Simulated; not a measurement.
# Nudged elastic band of CH$_{6}$FSn (part 1 of 2)

CH$_{6}$FSn, multiplicity 2, computed with UHF/def2-SVP.

The run did not end well. It belongs to a series of runs on one base structure; here: band between the two ends.

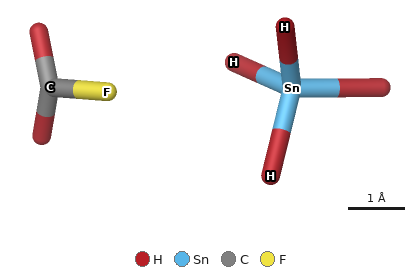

**Figure 1.** The structure as given in the input (stick view, seen at a tilt). Sticks mark near contacts. Bond lengths as drawn: C–F 1.33 Å, C–H 1.08 Å and H–Sn 1.71 Å.

**What the run reported**

```csv
quantity,value
outcome,not converged
"highest image above the start (band not converged)",0.336 eV
"highest image above the end",1.401 eV
hardware,"2 threads of Intel Xeon @ 2.60GHz (Ice Lake), 24 GiB of memory available, shared host"
wall time,5.2 min (CPU time 9.4 min)
peak memory,0.24 GiB
```

**What went wrong**

The run did not converge: “NEB band did not converge after 60 iterations: max|band force component| = 4.77e-1 eV/Å (threshold 3.0e-2); raise `neb.max_iterations` in a new run, which can start from the last band evaluated (`neb.initial_path`, with `crystal.atoms` and `neb.final_atoms` set to its first and last images), add images, or start from endpoints closer to local minima …” Its last values aren't those of a finished run.

**The input**
```yaml
crystal:
  periodic: [false, false, false]
  atoms:
    - { symbol: H, position_ang: [-0.623705, 1.178351, -0.9068] }
    - { symbol: Sn, position_ang: [0.756626, 1.700154, -0.044575] }
    - { symbol: C, position_ang: [-0.98708, -2.309853, 0.09554] }
    - { symbol: F, position_ang: [-0.119655, -1.562886, 0.763262] }
    - { symbol: H, position_ang: [2.078562, 0.677616, -0.390333] }
    - { symbol: H, position_ang: [1.139228, 3.293193, -0.548398] }
    - { symbol: H, position_ang: [0.425701, 1.711111, 1.629645] }
    - { symbol: H, position_ang: [-2.022582, -2.062222, 0.283554] }
    - { symbol: H, position_ang: [-0.646895, -2.625364, -0.881795] }
magnetization:
  spin_polarized: true
  initial_magnetization: 1
basis:
  gaussian: { orbitals: def2-SVP }
hamiltonian:
  xc: hf
neb:
  order_check: false
  images: 5
  f_tol: 0.03
  max_iterations: 60
  optimiser: lbfgs
  climbing: immediate
  final_atoms:
    - { symbol: H, position_ang: [-1.33582874, -0.76650859, -1.1347879] }
    - { symbol: Sn, position_ang: [1.27781144, 1.81054637, 0.91907345] }
    - { symbol: C, position_ang: [-1.1457947, -1.60866824, -0.47170394] }
    - { symbol: F, position_ang: [-0.29946289, -1.21789746, 0.51806315] }
    - { symbol: H, position_ang: [2.40082721, 0.79254319, 0.11902623] }
    - { symbol: H, position_ang: [-0.12402506, 2.00416023, -0.05085985] }
    - { symbol: H, position_ang: [1.99594302, 3.35517628, 1.1618201] }
    - { symbol: H, position_ang: [-2.08112499, -1.94681698, -0.02886216] }
    - { symbol: H, position_ang: [-0.68814529, -2.4224348, -1.03166908] }
  initial_path:
    images:
      - { positions_ang: [[-0.623705, 1.178351, -0.9068], [0.756626, 1.700154, -0.044575], [-0.98708, -2.309853, 0.09554], [-0.119655, -1.562886, 0.763262], [2.078562, 0.677616, -0.390333], [1.139228, 3.293193, -0.548398], [0.425701, 1.711111, 1.629645], [-2.022582, -2.062222, 0.283554], [-0.646895, -2.625364, -0.881795]] }
      - { positions_ang: [[-0.57531725, 0.69066288, -0.6121114], [0.73866096, 1.64998764, 0.14130376], [-0.9674809, -2.06499854, -0.01671166], [-0.23888606, -1.80611769, 0.77602622], [2.12213373, 0.71372346, -0.28917554], [0.79843895, 2.97082346, -0.69824073], [0.73329083, 2.13224162, 1.56548759], [-2.01886868, -1.8933376, 0.1094618], [-0.59177157, -2.39288524, -0.97594005]] }
      - { positions_ang: [[-0.52692951, 0.20297476, -0.3174228], [0.72069591, 1.59982128, 0.32718252], [-0.9478818, -1.82014408, -0.12896331], [-0.35811712, -2.04934937, 0.78879045], [2.16570546, 0.74983093, -0.18801807], [0.45764991, 2.64845392, -0.84808346], [1.04088065, 2.55337223, 1.50133018], [-2.01515536, -1.72445319, -0.06463041], [-0.53664815, -2.16040647, -1.0700851]] }
      - { positions_ang: [[-0.47854176, -0.28471336, -0.0227342], [0.70273087, 1.54965493, 0.51306128], [-0.9282827, -1.57528962, -0.24121497], [-0.47734818, -2.29258106, 0.80155467], [2.20927719, 0.78593839, -0.08686061], [0.11686086, 2.32608437, -0.99792618], [1.34847048, 2.97450285, 1.43717277], [-2.01144204, -1.55556879, -0.23872261], [-0.48152472, -1.92792771, -1.16423015]] }
      - { positions_ang: [[-0.76430409, -0.44531177, -0.39341877], [0.89442439, 1.63661874, 0.64839867], [-1.0007867, -1.58641583, -0.31804463], [-0.41805308, -1.93435319, 0.7070575], [2.27312719, 0.78813999, -0.01823166], [0.03656556, 2.21877633, -0.68223741], [1.56429466, 3.10139399, 1.34538855], [-2.03466969, -1.68598485, -0.16876913], [-0.55039824, -2.09276341, -1.12004313]] }
      - { positions_ang: [[-1.05006641, -0.60591018, -0.76410333], [1.08611791, 1.72358255, 0.78373606], [-1.0732907, -1.59754203, -0.39487428], [-0.35875799, -1.57612533, 0.61256032], [2.3369772, 0.79034159, 0.05039729], [-0.04372975, 2.11146828, -0.36654863], [1.78011884, 3.22828513, 1.25360433], [-2.05789734, -1.81640091, -0.09881565], [-0.61927177, -2.2575991, -1.07585611]] }
      - { positions_ang: [[-1.33582874, -0.76650859, -1.1347879], [1.27781144, 1.81054637, 0.91907345], [-1.1457947, -1.60866824, -0.47170394], [-0.29946289, -1.21789746, 0.51806315], [2.40082721, 0.79254319, 0.11902623], [-0.12402506, 2.00416023, -0.05085985], [1.99594302, 3.35517628, 1.1618201], [-2.08112499, -1.94681698, -0.02886216], [-0.68814529, -2.4224348, -1.03166908]] }
```

Run as:
```bash
dft run input.yaml --threads 2 --pin off --max-ram 3072MiB --backend cpu --events-out ev --progress --plain --runs-dir out
```

**The program's output**
```
Engine: dft, x86_64-unknown-linux-gnu
Functional definition: HF
  exchange = exact_x
  correlation = 0
1004 factors; integrals over basis functions are off by at most 4.1e-4 eV
mean field evaluation 1: about -9629.5825 eV, gradient 1.4e1 eV
mean field evaluation 2: about -9629.6692 eV, gradient 1.4e1 eV
mean field evaluation 4: about -9630.9281 eV, gradient 2.4e0 eV
mean field evaluation 8: about -9630.9732 eV, gradient 1.2e-1 eV
mean field -9630.97344993 eV, -353.9317461768 hartree, gradient 1.6e-5 eV, S^2 0.758937; 0 other end points of the search recorded, 0 dependent functions left out
the calculation of the forces begins
reference -9630.97344993 eV, -353.9317461768 hartree; 22, 21 occupied and 62, 63 virtual orbitals, 1004 factors
1005 factors; integrals over basis functions are off by at most 1.1e-3 eV
mean field evaluation 16: about -9630.7293 eV, gradient 1.5e1 eV
mean field -9632.03809702 eV, -353.9708712356 hartree, gradient 1.5e-5 eV, S^2 0.753126; 0 other end points of the search recorded, 0 dependent functions left out
[... from here on the field's lines of each further geometry are left out, up to the last ...]
NEB iter   1: max|band force component| = 1.606e1 eV/Å  barrier→ = 3.2671 eV  barrier← = 4.3318 eV  CI = image 2  Δτ_max = 0.2000 Å  (333 SCF iters)
NEB iter   2: max|band force component| = 5.988e0 eV/Å  barrier→ = 1.8656 eV  barrier← = 2.9302 eV  CI = image 2  Δτ_max = 0.0453 Å  (215 SCF iters)
NEB iter   3: max|band force component| = 4.080e0 eV/Å  barrier→ = 1.3127 eV  barrier← = 2.3774 eV  CI = image 2  Δτ_max = 0.1115 Å  (205 SCF iters)
NEB iter   4: max|band force component| = 4.268e0 eV/Å  barrier→ = 0.9478 eV  barrier← = 2.0125 eV  CI = image 2  Δτ_max = 0.0774 Å  (201 SCF iters)
NEB iter   5: max|band force component| = 2.466e0 eV/Å  barrier→ = 0.8304 eV  barrier← = 1.8951 eV  CI = image 2  Δτ_max = 0.0201 Å  (185 SCF iters)
NEB iter   6: max|band force component| = 1.503e0 eV/Å  barrier→ = 0.7723 eV  barrier← = 1.8370 eV  CI = image 2  Δτ_max = 0.0558 Å  (185 SCF iters)
NEB iter   7: max|band force component| = 1.491e0 eV/Å  barrier→ = 0.6871 eV  barrier← = 1.7518 eV  CI = image 2  Δτ_max = 0.0760 Å  (192 SCF iters)
NEB iter   8: max|band force component| = 1.968e0 eV/Å  barrier→ = 0.5972 eV  barrier← = 1.6618 eV  CI = image 2  Δτ_max = 0.0369 Å  (191 SCF iters)
NEB iter   9: max|band force component| = 1.178e0 eV/Å  barrier→ = 0.5569 eV  barrier← = 1.6215 eV  CI = image 2  Δτ_max = 0.0112 Å  (180 SCF iters)
NEB iter  10: max|band force component| = 1.141e0 eV/Å  barrier→ = 0.5386 eV  barrier← = 1.6032 eV  CI = image 2  Δτ_max = 0.1066 Å  (168 SCF iters)
NEB iter  11: max|band force component| = 1.529e0 eV/Å  barrier→ = 0.4400 eV  barrier← = 1.5046 eV  CI = image 2  Δτ_max = 0.0292 Å  (183 SCF iters)
NEB iter  12: max|band force component| = 9.305e-1 eV/Å  barrier→ = 0.4203 eV  barrier← = 1.4849 eV  CI = image 2  Δτ_max = 0.0097 Å  (178 SCF iters)
NEB iter  13: max|band force component| = 8.971e-1 eV/Å  barrier→ = 0.4107 eV  barrier← = 1.4753 eV  CI = image 2  Δτ_max = 0.1104 Å  (159 SCF iters)
NEB iter  14: max|band force component| = 1.344e0 eV/Å  barrier→ = 0.3367 eV  barrier← = 1.4014 eV  CI = image 2  Δτ_max = 0.0252 Å  (185 SCF iters)
NEB iter  15: max|band force component| = 6.688e-1 eV/Å  barrier→ = 0.3256 eV  barrier← = 1.3902 eV  CI = image 2  Δτ_max = 0.0072 Å  (181 SCF iters)
NEB iter  16: max|band force component| = 6.480e-1 eV/Å  barrier→ = 0.3197 eV  barrier← = 1.3843 eV  CI = image 2  Δτ_max = 0.0584 Å  (162 SCF iters)
NEB iter  17: max|band force component| = 7.458e-1 eV/Å  barrier→ = 0.2856 eV  barrier← = 1.3502 eV  CI = image 2  Δτ_max = 0.0138 Å  (190 SCF iters)
NEB iter  18: max|band force component| = 5.291e-1 eV/Å  barrier→ = 0.2786 eV  barrier← = 1.3432 eV  CI = image 2  Δτ_max = 0.0122 Å  (173 SCF iters)
NEB iter  19: max|band force component| = 4.970e-1 eV/Å  barrier→ = 0.2714 eV  barrier← = 1.3360 eV  CI = image 2  Δτ_max = 0.0694 Å  (158 SCF iters)
NEB iter  20: max|band force component| = 5.536e-1 eV/Å  barrier→ = 0.2407 eV  barrier← = 1.3054 eV  CI = image 2  Δτ_max = 0.0103 Å  (185 SCF iters)
NEB iter  21: max|band force component| = 4.051e-1 eV/Å  barrier→ = 0.2343 eV  barrier← = 1.2989 eV  CI = image 2  Δτ_max = 0.0124 Å  (188 SCF iters)
NEB iter  22: max|band force component| = 3.472e-1 eV/Å  barrier→ = 0.2277 eV  barrier← = 1.2923 eV  CI = image 2  Δτ_max = 0.0244 Å  (184 SCF iters)
NEB iter  23: max|band force component| = 3.457e-1 eV/Å  barrier→ = 0.2181 eV  barrier← = 1.2827 eV  CI = image 2  Δτ_max = 0.1257 Å  (177 SCF iters)
NEB iter  24: max|band force component| = 7.304e-1 eV/Å  barrier→ = 0.1860 eV  barrier← = 1.2506 eV  CI = image 2  Δτ_max = 0.0117 Å  (201 SCF iters)
NEB iter  25: max|band force component| = 3.627e-1 eV/Å  barrier→ = 0.1773 eV  barrier← = 1.2420 eV  CI = image 2  Δτ_max = 0.0142 Å  (187 SCF iters)
NEB iter  26: max|band force component| = 1.819e-1 eV/Å  barrier→ = 0.1737 eV  barrier← = 1.2384 eV  CI = image 2  Δτ_max = 0.0055 Å  (186 SCF iters)
NEB iter  27: max|band force component| = 1.836e-1 eV/Å  barrier→ = 0.1720 eV  barrier← = 1.2367 eV  CI = image 2  Δτ_max = 0.0032 Å  (162 SCF iters)
NEB iter  28: max|band force component| = 1.769e-1 eV/Å  barrier→ = 0.1709 eV  barrier← = 1.2356 eV  CI = image 2  Δτ_max = 0.0167 Å  (159 SCF iters)
NEB iter  29: max|band force component| = 1.962e-1 eV/Å  barrier→ = 0.1672 eV  barrier← = 1.2318 eV  CI = image 2  Δτ_max = 0.0032 Å  (181 SCF iters)
NEB iter  30: max|band force component| = 1.355e-1 eV/Å  barrier→ = 0.1660 eV  barrier← = 1.2306 eV  CI = image 2  Δτ_max = 0.0107 Å  (160 SCF iters)
NEB iter  31: max|band force component| = 1.366e-1 eV/Å  barrier→ = 0.1632 eV  barrier← = 1.2279 eV  CI = image 2  Δτ_max = 0.0027 Å  (181 SCF iters)
NEB iter  32: max|band force component| = 1.346e-1 eV/Å  barrier→ = 0.1623 eV  barrier← = 1.2269 eV  CI = image 2  Δτ_max = 0.0141 Å  (157 SCF iters)
NEB iter  33: max|band force component| = 1.387e-1 eV/Å  barrier→ = 0.1589 eV  barrier← = 1.2235 eV  CI = image 2  Δτ_max = 0.0024 Å  (168 SCF iters)
NEB iter  34: max|band force component| = 1.250e-1 eV/Å  barrier→ = 0.1579 eV  barrier← = 1.2225 eV  CI = image 2  Δτ_max = 0.0067 Å  (156 SCF iters)
NEB iter  35: max|band force component| = 1.281e-1 eV/Å  barrier→ = 0.1559 eV  barrier← = 1.2205 eV  CI = image 2  Δτ_max = 0.0022 Å  (159 SCF iters)
NEB iter  36: max|band force component| = 1.256e-1 eV/Å  barrier→ = 0.1552 eV  barrier← = 1.2198 eV  CI = image 2  Δτ_max = 0.0122 Å  (156 SCF iters)
NEB iter  37: max|band force component| = 1.127e-1 eV/Å  barrier→ = 0.1518 eV  barrier← = 1.2164 eV  CI = image 2  Δτ_max = 0.0208 Å  (168 SCF iters)
NEB iter  38: max|band force component| = 2.769e-1 eV/Å  barrier→ = 0.1469 eV  barrier← = 1.2115 eV  CI = image 2  Δτ_max = 0.0044 Å  (172 SCF iters)
NEB iter  39: max|band force component| = 1.702e-1 eV/Å  barrier→ = 0.1453 eV  barrier← = 1.2100 eV  CI = image 2  Δτ_max = 0.0024 Å  (157 SCF iters)
NEB iter  40: max|band force component| = 1.029e-1 eV/Å  barrier→ = 0.1444 eV  barrier← = 1.2090 eV  CI = image 2  Δτ_max = 0.0063 Å  (157 SCF iters)
NEB iter  41: max|band force component| = 9.991e-2 eV/Å  barrier→ = 0.1422 eV  barrier← = 1.2068 eV  CI = image 2  Δτ_max = 0.0207 Å  (164 SCF iters)
NEB iter  42: max|band force component| = 4.164e0 eV/Å  barrier→ = 0.1506 eV  barrier← = 1.2152 eV  CI = image 3  Δτ_max = 0.0680 Å  (171 SCF iters)
NEB iter  43: max|band force component| = 3.578e0 eV/Å  barrier→ = 0.5767 eV  barrier← = 1.6414 eV  CI = image 3  Δτ_max = 0.2000 Å  (173 SCF iters)
NEB iter  44: max|band force component| = 1.959e0 eV/Å  barrier→ = 1.2615 eV  barrier← = 2.3262 eV  CI = image 3  Δτ_max = 0.1419 Å  (192 SCF iters)
NEB iter  45: max|band force component| = 1.881e0 eV/Å  barrier→ = 0.9614 eV  barrier← = 2.0260 eV  CI = image 3  Δτ_max = 0.2000 Å  (187 SCF iters)
NEB iter  46: max|band force component| = 1.675e0 eV/Å  barrier→ = 0.4672 eV  barrier← = 1.5319 eV  CI = image 3  Δτ_max = 0.2000 Å  (184 SCF iters)
NEB iter  47: max|band force component| = 3.684e0 eV/Å  barrier→ = 0.6248 eV  barrier← = 1.6894 eV  CI = image 3  Δτ_max = 0.0682 Å  (187 SCF iters)
NEB iter  48: max|band force component| = 9.937e-1 eV/Å  barrier→ = 0.4431 eV  barrier← = 1.5078 eV  CI = image 2  Δτ_max = 0.0175 Å  (182 SCF iters)
NEB iter  49: max|band force component| = 7.477e-1 eV/Å  barrier→ = 0.4017 eV  barrier← = 1.4663 eV  CI = image 2  Δτ_max = 0.0875 Å  (180 SCF iters)
NEB iter  50: max|band force component| = 1.314e0 eV/Å  barrier→ = 0.3236 eV  barrier← = 1.3882 eV  CI = image 3  Δτ_max = 0.0213 Å  (200 SCF iters)
NEB iter  51: max|band force component| = 9.342e-1 eV/Å  barrier→ = 0.2884 eV  barrier← = 1.3531 eV  CI = image 3  Δτ_max = 0.0463 Å  (185 SCF iters)
NEB iter  52: max|band force component| = 7.841e-1 eV/Å  barrier→ = 0.2944 eV  barrier← = 1.3590 eV  CI = image 3  Δτ_max = 0.0730 Å  (176 SCF iters)
NEB iter  53: max|band force component| = 9.821e-1 eV/Å  barrier→ = 0.3206 eV  barrier← = 1.3852 eV  CI = image 3  Δτ_max = 0.0172 Å  (195 SCF iters)
NEB iter  54: max|band force component| = 5.691e-1 eV/Å  barrier→ = 0.2990 eV  barrier← = 1.3637 eV  CI = image 3  Δτ_max = 0.0163 Å  (175 SCF iters)
NEB iter  55: max|band force component| = 5.278e-1 eV/Å  barrier→ = 0.2956 eV  barrier← = 1.3603 eV  CI = image 3  Δτ_max = 0.0404 Å  (165 SCF iters)
NEB iter  56: max|band force component| = 8.133e-1 eV/Å  barrier→ = 0.3222 eV  barrier← = 1.3869 eV  CI = image 3  Δτ_max = 0.0129 Å  (174 SCF iters)
NEB iter  57: max|band force component| = 4.548e-1 eV/Å  barrier→ = 0.3128 eV  barrier← = 1.3774 eV  CI = image 3  Δτ_max = 0.0305 Å  (161 SCF iters)
NEB iter  58: max|band force component| = 4.251e-1 eV/Å  barrier→ = 0.3217 eV  barrier← = 1.3864 eV  CI = image 3  Δτ_max = 0.0432 Å  (167 SCF iters)
```
